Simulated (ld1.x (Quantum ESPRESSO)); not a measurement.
**Te: generating and testing a TM potential**

Aim: build the potential from the settings below, then test how well it stands in for the atom: other configurations, scattering, ghost states and the plane-wave cutoff that it needs.

Program: ld1.x (Quantum ESPRESSO) 7.5. Reference atom: PBE, scalar-relativistic, spherical and spin-unpolarised. All values are calculated.

## 1. Settings

The settings as typed:

```
element                        : tellurium (Te, Z = 52)
type                           : norm-conserving Troullier–Martins (Kleinman–Bylander form)
frozen core                    : [Ar] 3d10
valence charge                 : 24
reference configuration        : 4s2 4p6 4d10 5s2 5p4
partial waves                  : 4p (bound): rc 1.25 bohr; 4d (bound): rc 1.35 bohr; 4s (bound): rc 1.00 bohr
occupied shells without a wave : 5p, 5s
local potential                : the s channel
core correction                : not asked for
```

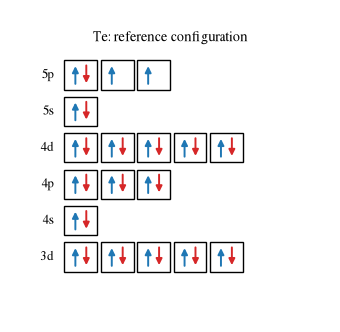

The outer shells as boxes. The arrows follow Hund's rule for the drawing; the calculation itself is spin-unpolarised.

An earlier all-electron run gives the scale for the radii.

All-electron outer shells of the reference configuration (PBE, scalar-relativistic, ld1.x):

| shell | level (eV) | outermost node (bohr) | outermost maximum (bohr) |
| --- | --- | --- | --- |
| 3p | -803.91 | 0.13 | 0.29 |
| 3d | -560.05 | – | 0.24 |
| 4s | -164.39 | 0.38 | 0.70 |
| 4p | -114.41 | 0.38 | 0.74 |
| 4d | -41.65 | 0.36 | 0.81 |
| 5s | -15.11 | 0.91 | 1.80 |
| 5p | -5.95 | 1.00 | 2.17 |

## 2. Generation

Contents of Te.in:

```
 &input
   title='Te', zed=52., rel=1, dft='PBE', iswitch=3,
   config='[Kr] 4d10 5s2 5p4',
   nld=3, rlderiv=1.50, eminld=-14.0, emaxld=5.0, deld=0.04
 /
 &inputp
   pseudotype=2, tm=.true., lloc=0,
   nlcc=.false.,
   file_pseudopw='Te.UPF', file_wfcaegen='ae.wfc', file_wfcncgen='nc.wfc', file_beta='beta', file_chi='chi'
 /
3
4P  2  1   6.00   0.00  1.25  1.25  0.0
4D  3  2  10.00   0.00  1.35  1.35  0.0
4S  1  0   2.00   0.00  1.00  1.00  0.0
 &test
   configts(1)='4s2 4p6 4d10 5s2 5p4'
 /
```

The run is started by

```sh
$ ld1.x < Te.in > Te.out
```

The output, Te.out (without the banner and most projector matrices):

```text
     Program LD1 v.7.5
     --------------------------- All-electron run ----------------------------

     Te
     scalar relativistic calculation

     atomic number is 52.00
     dft =PBE   lsd =0 sic =0 latt =0  beta=0.20 tr2=1.0E-14
     Exchange-correlation= PBE
                           (   1   4   3   4   0   0   0)
     mesh =1245 r(mesh) =  99.36066 a.u. xmin = -7.00 dx = 0.01250
     1 Ry =  13.60569312 eV, c = 137.03599908

     n l     nl                  e(Ry)          e(Ha)          e(eV)
     1 0     1S 1( 2.00)     -2324.7109     -1162.3555    -31629.3034
     2 0     2S 1( 2.00)      -356.4935      -178.2468     -4850.3414
     2 1     2P 1( 6.00)      -320.0125      -160.0062     -4353.9918
     3 0     3S 1( 2.00)       -70.9437       -35.4718      -965.2379
     3 1     3P 1( 6.00)       -59.0864       -29.5432      -803.9118
     4 0     4S 1( 2.00)       -12.0823        -6.0411      -164.3877
     4 1     4P 1( 6.00)        -8.4089        -4.2045      -114.4091
     3 2     3D 1(10.00)       -41.1631       -20.5816      -560.0531
     4 2     4D 1(10.00)        -3.0615        -1.5307       -41.6533
     5 0     5S 1( 2.00)        -1.1104        -0.5552       -15.1083
     5 1     5P 1( 4.00)        -0.4375        -0.2188        -5.9531

     final scf error:  2.9E-15 reached in  25 iterations

     Etot =  -13588.969734 Ry,   -6794.484867 Ha, -184887.352059 eV

     Ekin =   14238.138353 Ry,    7119.069177 Ha,  193719.741078 eV
     Encl =  -32872.472217 Ry,  -16436.236108 Ha, -447252.769178 eV
     Eh   =    5396.402958 Ry,    2698.201479 Ha,   73421.802621 eV
     Exc  =    -351.038829 Ry,    -175.519414 Ha,   -4776.126579 eV

     normalization and overlap integrals

     s(1S/1S) =  1.000000  <r> =   0.0278  <r2> =    0.0010  r(max) =   0.0178
     s(2S/2S) =  1.000000  <r> =   0.1198  <r2> =    0.0169  r(max) =   0.1014
     s(2P/2P) =  1.000000  <r> =   0.1048  <r2> =    0.0134  r(max) =   0.0810
     s(3S/3S) =  1.000000  <r> =   0.3221  <r2> =    0.1186  r(max) =   0.2934
     s(3P/3P) =  1.000000  <r> =   0.3202  <r2> =    0.1189  r(max) =   0.2861
     s(4S/4S) =  1.000000  <r> =   0.7646  <r2> =    0.6608  r(max) =   0.7038
     s(4P/4P) =  1.000000  <r> =   0.8211  <r2> =    0.7688  r(max) =   0.7399
     s(3D/3D) =  1.000000  <r> =   0.2968  <r2> =    0.1043  r(max) =   0.2372
     s(4D/4D) =  1.000000  <r> =   0.9718  <r2> =    1.1108  r(max) =   0.8076
     s(5S/5S) =  1.000000  <r> =   2.0856  <r2> =    4.9430  r(max) =   1.7972
     s(5P/5P) =  1.000000  <r> =   2.6718  <r2> =    8.2888  r(max) =   2.1679

     ------------------------ End of All-electron run ------------------------

     --------------------- Generating NC pseudopotential ---------------------

      Generating local pot.: lloc=0, matching radius rcloc =   1.0000

      Wfc   4P  rcut= 1.251  Using Troullier-Martins method

      Wfc   4D  rcut= 1.348  Using Troullier-Martins method

     ------------------- End of pseudopotential generation -------------------

     [... the all-electron block is printed once more ...]


     Computing logarithmic derivative in   1.49934
     Computing logarithmic derivative in   1.49934
     Computing the partial wave expansion
       no projector for channel:   0
     R is outside the sphere for l=    1 j= 0.00
     R is outside the sphere for l=    2 j= 0.00

     ---------------------- Testing the pseudopotential ----------------------

     Te
     scalar relativistic calculation

     atomic number is 52.00   valence charge is 24.00
     dft =PBE   lsd =0 sic =0 latt =0  beta=0.20 tr2=1.0E-14
     mesh =1245 r(mesh) =  99.36066 xmin = -7.00 dx = 0.01250

     n l     nl             e AE (Ry)        e PS (Ry)    De AE-PS (Ry)
     1 0     4S   1( 2.00)      -12.08227      -12.08235        0.00008
     2 1     4P   1( 6.00)       -8.40892       -8.40893        0.00001
     3 2     4D   1(10.00)       -3.06146       -3.06148        0.00002
     2 0     5S   1( 2.00)       -1.11044       -1.19294        0.08251  !
     3 1     5P   1( 4.00)       -0.43754       -0.47980        0.04226  !

     eps = 6.9E-15  iter = 24

     Etot =  -13588.969734 Ry,   -6794.484867 Ha, -184887.352059 eV
     Etotps =  -540.686440 Ry,    -270.343220 Ha,   -7356.413785 eV

     Ekin =     195.491495 Ry,      97.745748 Ha,    2659.797293 eV
     Encl =   -1111.626116 Ry,    -555.813058 Ha,  -15124.443799 eV
     Ehrt =     443.697354 Ry,     221.848677 Ha,    6036.810032 eV
     Ecxc =     -41.184198 Ry,     -20.592099 Ha,    -560.339555 eV
     Epseu=     -27.064976 Ry,     -13.532488 Ha,    -368.237757 eV

     ---------------------- End of pseudopotential test ----------------------
```

Run time: 1.7 s. Hardware: 1 thread of Neoverse-V1, shared host. This counts the later configuration tests of the new file too.

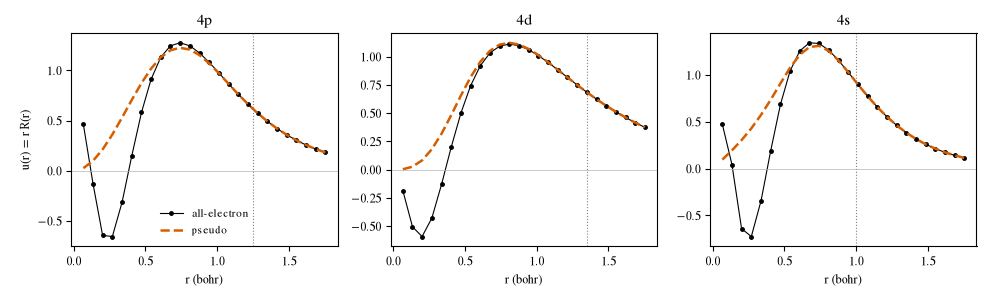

All-electron and pseudo partial waves (4p, 4d, 4s), with the matching radii dotted. The curves join 26 sampled radii, too few to resolve the innermost nodes.

## 3. Transferability test

Contents of Te.test.in:

```
 &input
   title='Te', zed=52., rel=1, dft='PBE', iswitch=2,
   config='[Kr] 4d10 5s2 5p4'
 /
 &test
   file_pseudo='Te.UPF', nconf=8,
   configts(1)='4s2 4p6 4d10 5s2 5p4',
   configts(2)='4s2 4p6 4d10 5s2 5p3',
   configts(3)='4s2 4p6 4d10 5s2 5p2',
   configts(4)='4s2 4p6 4d10 5s2 5p1',
   configts(5)='4s2 4p6 4d10 5s1 5p4',
   configts(6)='4s2 4p5 4d10 5s2 5p4',
   configts(7)='4s1 4p6 4d10 5s2 5p4',
   configts(8)='4s2 4p6 4d10 5s0 5p6'
 /
```

The run is started by

```sh
$ ld1.x < Te.test.in > Te.test.out
```

Te.test.out, the pseudopotential blocks:

```text
     ---------------------- Testing the pseudopotential ----------------------

     Te
     scalar relativistic calculation

     atomic number is 52.00   valence charge is 24.00
     dft =PBE   lsd =0 sic =0 latt =0  beta=0.20 tr2=1.0E-14
     mesh =1245 r(mesh) =  99.36066 xmin = -7.00 dx = 0.01250

     n l     nl             e AE (Ry)        e PS (Ry)    De AE-PS (Ry)
     1 0     4S   1( 2.00)      -12.08227      -12.08235        0.00008
     2 1     4P   1( 6.00)       -8.40892       -8.40893        0.00001
     3 2     4D   1(10.00)       -3.06146       -3.06148        0.00002
     2 0     5S   1( 2.00)       -1.11044       -1.19294        0.08251  !
     3 1     5P   1( 4.00)       -0.43754       -0.47980        0.04226  !

     eps = 7.2E-15  iter = 24

     Etot =  -13588.969734 Ry,   -6794.484867 Ha, -184887.352059 eV
     Etotps =  -540.686441 Ry,    -270.343220 Ha,   -7356.413785 eV

     Ekin =     195.491495 Ry,      97.745748 Ha,    2659.797293 eV
     Encl =   -1111.626116 Ry,    -555.813058 Ha,  -15124.443800 eV
     Ehrt =     443.697354 Ry,     221.848677 Ha,    6036.810032 eV
     Ecxc =     -41.184198 Ry,     -20.592099 Ha,    -560.339555 eV
     Epseu=     -27.064976 Ry,     -13.532488 Ha,    -368.237756 eV

     ---------------------- End of pseudopotential test ----------------------

     ---------------------- Testing the pseudopotential ----------------------

     Te
     [...]
     n l     nl             e AE (Ry)        e PS (Ry)    De AE-PS (Ry)
     1 0     4S   1( 2.00)      -12.74770      -12.77809        0.03039  !
     2 1     4P   1( 6.00)       -9.07404       -9.10407        0.03003  !
     3 2     4D   1(10.00)       -3.72467       -3.75368        0.02900  !
     2 0     5S   1( 2.00)       -1.72300       -1.83147        0.10847  !
     3 1     5P   1( 3.00)       -1.00564       -1.07268        0.06703  !

     eps = 2.0E-15  iter = 24

     Etot =  -13588.254684 Ry,   -6794.127342 Ha, -184877.623306 eV
     Etotps =  -539.916626 Ry,    -269.958313 Ha,   -7345.939931 eV
     dEtot_ae =       0.715050 Ry
     dEtot_ps =       0.769814 Ry,   Delta E=      -0.054764 Ry

     [...]
     ---------------------- End of pseudopotential test ----------------------

     ---------------------- Testing the pseudopotential ----------------------

     Te
     [...]
     n l     nl             e AE (Ry)        e PS (Ry)    De AE-PS (Ry)
     1 0     4S   1( 2.00)      -13.51021      -13.57334        0.06313  !
     2 1     4P   1( 6.00)       -9.83581       -9.89800        0.06219  !
     3 2     4D   1(10.00)       -4.48250       -4.54177        0.05928  !
     2 0     5S   1( 2.00)       -2.40445       -2.54008        0.13563  !
     3 1     5P   1( 2.00)       -1.63930       -1.73266        0.09337  !

     eps = 3.7E-15  iter = 22

     Etot =  -13586.937253 Ry,   -6793.468626 Ha, -184859.698745 eV
     Etotps =  -538.518852 Ry,    -269.259426 Ha,   -7326.922241 eV
     dEtot_ae =       2.032481 Ry
     dEtot_ps =       2.167589 Ry,   Delta E=      -0.135107 Ry

     [...]
     ---------------------- End of pseudopotential test ----------------------

     ---------------------- Testing the pseudopotential ----------------------

     Te
     [...]
     n l     nl             e AE (Ry)        e PS (Ry)    De AE-PS (Ry)
     1 0     4S   1( 2.00)      -14.35215      -14.45241        0.10027  !
     2 1     4P   1( 6.00)      -10.67646      -10.77484        0.09838  !
     3 2     4D   1(10.00)       -5.31680       -5.40938        0.09258  !
     2 0     5S   1( 2.00)       -3.13782       -3.30343        0.16561  !
     3 1     5P   1( 1.00)       -2.32305       -2.44600        0.12295  !

     eps = 3.5E-15  iter = 22

     Etot =  -13584.960316 Ry,   -6792.480158 Ha, -184832.801151 eV
     Etotps =  -536.433580 Ry,    -268.216790 Ha,   -7298.550676 eV
     dEtot_ae =       4.009418 Ry
     dEtot_ps =       4.252860 Ry,   Delta E=      -0.243442 Ry

     [...]
     ---------------------- End of pseudopotential test ----------------------

     ---------------------- Testing the pseudopotential ----------------------

     Te
     [...]
     n l     nl             e AE (Ry)        e PS (Ry)    De AE-PS (Ry)
     1 0     4S   1( 2.00)      -12.85321      -12.88138        0.02817  !
     2 1     4P   1( 6.00)       -9.17871       -9.20664        0.02793  !
     3 2     4D   1(10.00)       -3.82493       -3.85164        0.02670  !
     2 0     5S   1( 1.00)       -1.78038       -1.88940        0.10903  !
     3 1     5P   1( 4.00)       -1.05093       -1.11894        0.06801  !

     eps = 8.0E-15  iter = 24

     Etot =  -13587.531278 Ry,   -6793.765639 Ha, -184867.780870 eV
     Etotps =  -539.151936 Ry,    -269.575968 Ha,   -7335.535784 eV
     dEtot_ae =       1.438456 Ry
     dEtot_ps =       1.534505 Ry,   Delta E=      -0.096049 Ry

     [...]
     ---------------------- End of pseudopotential test ----------------------

     ---------------------- Testing the pseudopotential ----------------------

     Te
     [...]
     n l     nl             e AE (Ry)        e PS (Ry)    De AE-PS (Ry)
     1 0     4S   1( 2.00)      -13.40108      -13.37225       -0.02883  !
     2 1     4P   1( 5.00)       -9.69548       -9.67033       -0.02516  !
     3 2     4D   1(10.00)       -4.26916       -4.24554       -0.02362  !
     2 0     5S   1( 2.00)       -1.89190       -2.00168        0.10978  !
     3 1     5P   1( 4.00)       -1.11628       -1.18850        0.07222  !

     eps = 8.9E-15  iter = 21

     Etot =  -13579.935946 Ry,   -6789.967973 Ha, -184764.441105 eV
     Etotps =  -531.658380 Ry,    -265.829190 Ha,   -7233.580759 eV
     dEtot_ae =       9.033788 Ry
     dEtot_ps =       9.028061 Ry,   Delta E=       0.005728 Ry

     [...]
     ---------------------- End of pseudopotential test ----------------------

     ---------------------- Testing the pseudopotential ----------------------

     Te
     [...]
     n l     nl             e AE (Ry)        e PS (Ry)    De AE-PS (Ry)
     1 0     4S   1( 1.00)      -13.43764      -13.40300       -0.03464  !
     2 1     4P   1( 6.00)       -9.72805       -9.69869       -0.02936  !
     3 2     4D   1(10.00)       -4.29451       -4.26606       -0.02844  !
     2 0     5S   1( 2.00)       -1.89346       -2.00339        0.10993  !
     3 1     5P   1( 4.00)       -1.11691       -1.18956        0.07265  !

     eps = 8.4E-15  iter = 23

     Etot =  -13576.228146 Ry,   -6788.114073 Ha, -184713.993920 eV
     Etotps =  -527.955283 Ry,    -263.977642 Ha,   -7183.197566 eV
     dEtot_ae =      12.741588 Ry
     dEtot_ps =      12.731157 Ry,   Delta E=       0.010431 Ry

     [...]
     ---------------------- End of pseudopotential test ----------------------

     ---------------------- Testing the pseudopotential ----------------------

     Te
     [...]
     n l     nl             e AE (Ry)        e PS (Ry)    De AE-PS (Ry)
     1 0     4S   1( 2.00)      -12.28593      -12.28287       -0.00305
     2 1     4P   1( 6.00)       -8.61095       -8.60796       -0.00299
     3 2     4D   1(10.00)       -3.25492       -3.25152       -0.00340
     2 0     5S   1( 0.00)       -1.21726       -1.30171        0.08445  !
     3 1     5P   1( 6.00)       -0.51619       -0.56109        0.04490  !

     eps = 9.1E-15  iter = 22

     Etot =  -13587.595200 Ry,   -6793.797600 Ha, -184868.650577 eV
     Etotps =  -539.232022 Ry,    -269.616011 Ha,   -7336.625420 eV
     dEtot_ae =       1.374534 Ry
     dEtot_ps =       1.454418 Ry,   Delta E=      -0.079884 Ry

     [...]
     ---------------------- End of pseudopotential test ----------------------
```

The tests as a table, with energies relative to 4s2 4p6 4d10 5s2 5p4.

| valence configuration | charge | ΔE all-electron (eV) | error AE − PS (meV) |
| --- | --- | --- | --- |
| 4s2 4p6 4d10 5s2 5p3 | +1 | 9.729 | -745 |
| 4s2 4p6 4d10 5s2 5p2 | +2 | 27.653 | -1838 |
| 4s2 4p6 4d10 5s2 5p1 | +3 | 54.551 | -3312 |
| 4s2 4p6 4d10 5s1 5p4 | +1 | 19.571 | -1307 |
| 4s2 4p5 4d10 5s2 5p4 | +1 | 122.911 | +78 |
| 4s1 4p6 4d10 5s2 5p4 | +1 | 173.358 | +142 |
| 4s2 4p6 4d10 5s0 5p6 | 0 | 18.701 | -1087 |

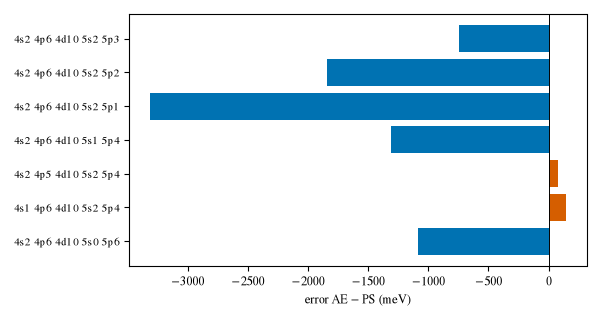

Error of the potential in each test configuration.

## 4. Logarithmic derivatives

Taken from the files of the generation run. The phase is arctan(r·u′/u) with u = r·R, unwrapped, with energies in Ry. A pole is an energy at which the radial function vanishes at the test radius. The pseudo phase is shifted by a multiple of π to meet the all-electron one at the reference energy. Levels narrower than the energy grid can be missing from the poles. The last column is the largest difference on the grid between −1 and +1 Ry.

| channel | radius (bohr) | reference (Ry) | poles AE | poles PS | window around the reference with phases within 0.05 rad (Ry) | largest difference near zero (rad) |
| --- | --- | --- | --- | --- | --- | --- |
| s | 1.50 | -12.08 | -11.69 | -11.69 | below -2.2 | 0.387 |
| p | 1.50 | -8.41 | -7.75 | -7.75 | below -0.6 | 0.154 |
| d | 1.50 | -3.06 | -1.69 | -1.69 | the whole range | 0.004 |

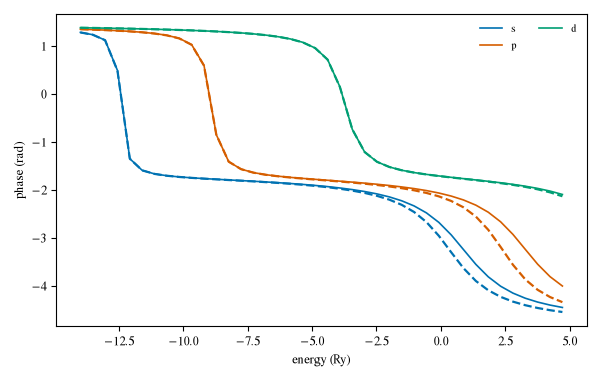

All-electron (solid) and pseudo (dashed) phases against energy.

## 5. Cutoff and ghost test in a Bessel basis

A separate test, outside the generator: the pseudo-atom's Hamiltonian at the reference potential is diagonalised in spherical Bessel functions j_l(qr) that vanish at 20 bohr, with q² up to the cutoff.

All-electron valence levels (Ry): 4p -8.4089, 5p -0.4375, 4d -3.0615, 4s -12.0823, 5s -1.1104. The lowest levels of each channel (Ry) by cutoff; the last column sums, over occupied levels, occupation times the distance from the level at 400 Ry. A positive value at high cutoff is not a bound level.

| cutoff (Ry) | p #1 | p #2 | d #1 | s #1 | s #2 | f #1 | Σ f·Δε (mRy) |
| --- | --- | --- | --- | --- | --- | --- | --- |
| 8 | -3.7839 | -0.0823 | -0.1243 | -10.2158 | -0.7330 | 0.1128 | 63365.2 |
| 15 | -6.4846 | -0.2329 | -0.6506 | -11.0280 | -1.0133 | 0.1128 | 39110.1 |
| 25 | -7.9631 | -0.3723 | -1.5581 | -11.0965 | -1.0751 | 0.1128 | 20346.0 |
| 40 | -8.3786 | -0.4529 | -2.5382 | -11.6230 | -1.1079 | 0.1128 | 6611.5 |
| 55 | -8.4024 | -0.4733 | -2.9084 | -11.9473 | -1.1589 | 0.1128 | 1934.6 |
| 90 | -8.4078 | -0.4784 | -3.0582 | -12.0308 | -1.1880 | 0.1128 | 158.1 |
| 120 | -8.4088 | -0.4786 | -3.0612 | -12.0541 | -1.1887 | 0.1128 | 73.6 |
| 180 | -8.4089 | -0.4795 | -3.0614 | -12.0802 | -1.1926 | 0.1128 | 6.2 |
| 260 | -8.4089 | -0.4797 | -3.0615 | -12.0818 | -1.1928 | 0.1128 | 1.7 |
| 300 | -8.4089 | -0.4798 | -3.0615 | -12.0823 | -1.1929 | 0.1128 | 0.3 |
| 400 | -8.4089 | -0.4798 | -3.0615 | -12.0823 | -1.1929 | 0.1128 | 0.0 |

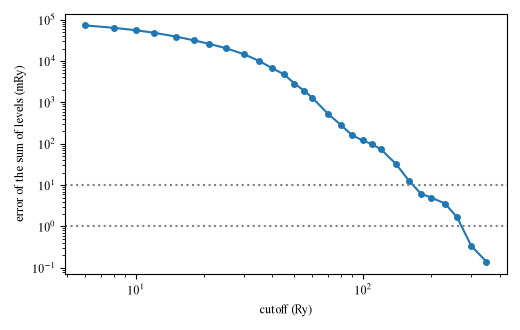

Occupation-weighted error of the valence levels against the cutoff; the dotted lines mark 10 and 1 mRy.

The sum stays within 10 mRy from 180 Ry and within 1 mRy from 300 Ry. The sum leaves out empty levels, which can need more. Ghost test: no level below the all-electron spectrum of its channel (p, d, s, f tested).

## 6. Summary of results

```
                                                quantity                                value
               cutoffs for 10 and 1 mRy, occupied levels                    180 Ry and 300 Ry
                                            bound ghosts                           none found
                       largest miss of a reference level                        1123 meV (5s)
                            largest test error (AE − PS)  -3312 meV, for 4s2 4p6 4d10 5s2 5p1
largest phase difference near zero energy, channels read                            0.387 rad
```

Already in the reference configuration the 5s level is off by 1123 meV; it has no partial wave or projector of its own. By total energies transferability is poor: the largest error is 3312 meV on 54.6 eV, for 4s2 4p6 4d10 5s2 5p1. That test lies far up in energy; among those under 40 eV, nearer to bonding, the largest error is 1838 meV. It counts as very hard, with 180 Ry needed at the looser tolerance. The slowest occupied level is 4s: taken alone it needs 260 Ry to come within 1 mRy, against 180 Ry for 5s. It is free of bound ghosts as far as tested. Near zero energy the largest phase difference among the channels read is 0.39 rad, in the s channel. All of this concerns the isolated atom, not yet a solid.
